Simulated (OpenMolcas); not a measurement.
# CH4FSi (SMILES [CH2][SiH2]F), step by step

Aim: a single-point energy (ROHF/ANO-RCC-MB), then a single-point energy (CASSCF(3,3)/ANO-RCC-VDZP), then the energy along one coordinate (CASPT2(3,3)/ANO-RCC-VDZP), then an energy scan (SC-NEVPT2(3,3)/ANO-RCC-VDZP), then an energy scan (MC-PDFT[tPBE](3,3)/ANO-RCC-VDZP) of CH4FSi. 

Program for the calculation: OpenMolcas 26.06.

## (1) The molecule

The species is CH4FSi (7 atoms), meant as a doublet with charge 0. SMILES: `[CH2][SiH2]F`. Geometry: relaxed at PBE0-D4/def2-TZVP. This is one conformer, not always the lowest.

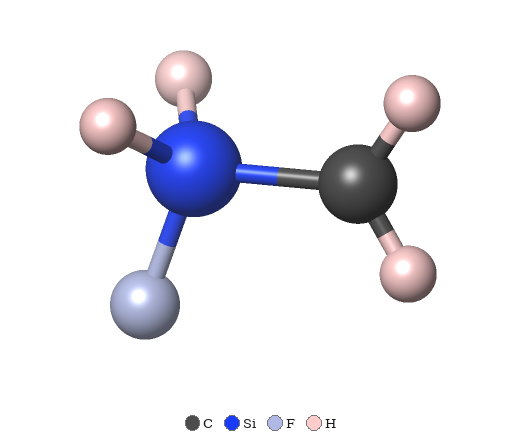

Viewed from a chosen angle; carbon dark grey, silicon blue, fluorine light blue, hydrogen pink.

## (2) The energy at ROHF/ANO-RCC-MB (DKH2) (run 1)

Contents of coord.xyz:

```xyz
7

C     -0.871900     0.281100    -0.615800
Si     0.588600    -0.157300     0.392500
F      0.652600    -1.749500     0.550500
H     -1.536000    -0.466000    -1.038500
H     -1.136000     1.310700    -0.837900
H      0.509900     0.430600     1.755300
H      1.854000     0.282500    -0.251700
```

Contents of step1.input:

```
&GATEWAY
  Coord
  coord.xyz
  Basis
  ANO-RCC-MB
  Group
  NoSym

&SEWARD

&SCF
  UHF
  Spin
  2
  PrOrbitals
  0

&RASSCF
  FileOrb
  $Project.UnaOrb
  Spin
  2
  Nactel
  1 0 0
  Inactive
  16
  Ras2
  1
  OutOrbitals
  Canonical
  OrbListing
  Nothing
```

Command:

```bash
export MOLCAS_MEM=1860
pymolcas step1.input > step1.log
```

Log, shortened:

```text
--- Start Module: gateway ---
[...]
--- Stop Module: gateway /rc=_RC_ALL_IS_WELL_ ---
[...]
      Basis functions           23
[...]
--- Start Module: scf ---
[...]
       Convergence after  11 Iterations
[...]
::    Total SCF energy                               -429.1063660088
[...]
      Total spin, S                                     0.5071890978
[...]
--- Stop Module: scf /rc=_RC_ALL_IS_WELL_ ---
--- Start Module: rasscf ---
[...]
      Number of active orbitals                  1
[...]
      Spin quantum number                      0.5
[...]
      Active orbitals                            1
[...]
      Number of CSFs                             1
[...]
      Number of root(s) required                 1
[...]
      Convergence after  6 iterations
[...]
      printout of CI-coefficients larger than  0.05 for root  1
      energy=    -429.102799
      conf/sym  1     Coeff  Weight
             1  u   1.00000 1.00000
      Natural orbitals and occupation numbers for root  1
      sym 1:   1.000000
      ************************************************************************************************************************
      *                                                    Final results                                                     *
[...]
::    RASSCF root number  1 Total energy:   -429.10279855
[...]
      Total electronic charge=   33.000000
      Total            charge=   -0.000000
[...]
      Dipole Moment (debye):
      Origin of the operator (angstrom)=    0.2871   -0.5189    0.2170
                   X= -5.1003E-01               Y=  1.9159E+00               Z= -4.8132E-01           Total=  2.0402E+00
      Quadrupole Moment (debye*angstrom):
[...]
--- Stop Module: rasscf /rc=_RC_ALL_IS_WELL_ ---
[...]
```

Run time: 3.6 s. Hardware: 1 thread of Arm Neoverse V1, shared host; peak memory 0.38 GiB.

## (3) A single-point energy at CASSCF(3,3)/ANO-RCC-VDZP (DKH2) (run 2)

coord.xyz is that of step 2.

Contents of step2.inp:

```
* CH4FSi CASSCF
&GATEWAY
Coord
coord.xyz
Basis
ANO-RCC-MB
Group
NoSym
&SEWARD
&RASSCF
FileOrb
$CurrDir/step1.RasOrb
Alter
1
1 18 20
Spin
2
Nactel
3 0 0
Inactive
15
Ras2
3
OrbListing
Nothing
>>> COPY $Project.RunFile RUNFIL1
>>> COPY $Project.RasOrb INPORB
&GATEWAY
Coord
coord.xyz
Basis
ANO-RCC-VDZP
Group
NoSym
&SEWARD
>>> COPY $Project.RunFile RUNFIL2
&EXPBAS
&RASSCF
FileOrb
$Project.ExpOrb
Spin
2
Nactel
3 0 0
Inactive
15
Ras2
3
OrbListing
Nothing
```

Command:

```bash
export MOLCAS_MEM=1860
pymolcas step2.inp > step2.log
```

Log, shortened:

```text
--- Start Module: gateway ---
[...]
      Basis functions           23
[...]
      Number of active orbitals                  3
[...]
      Spin quantum number                      0.5
[...]
      Active orbitals                            3
[...]
      Number of CSFs                             8
[...]
      Number of root(s) required                 1
[...]
      Convergence after 42 iterations
[...]
      printout of CI-coefficients larger than  0.05 for root  1
      energy=    -429.116387
      conf/sym  111     Coeff  Weight
             1  2u0  -0.99401 0.98807
             8  0u2  -0.10267 0.01054
      Natural orbitals and occupation numbers for root  1
      sym 1:   1.976857   1.000255   0.022887
      ************************************************************************************************************************
      *                                                    Final results                                                     *
[...]
::    RASSCF root number  1 Total energy:   -429.11638744
[...]
      Basis functions           66
[...]
      Convergence after 13 iterations
[...]
::    RASSCF root number  1 Total energy:   -429.36493500
[...]
      Total electronic charge=   33.000000
      Total            charge=   -0.000000
[...]
```

Run time: 11 s. Hardware: 1 thread of Arm Neoverse V1, shared host; peak memory 0.42 GiB.

(Continued in part 2 of 4.)
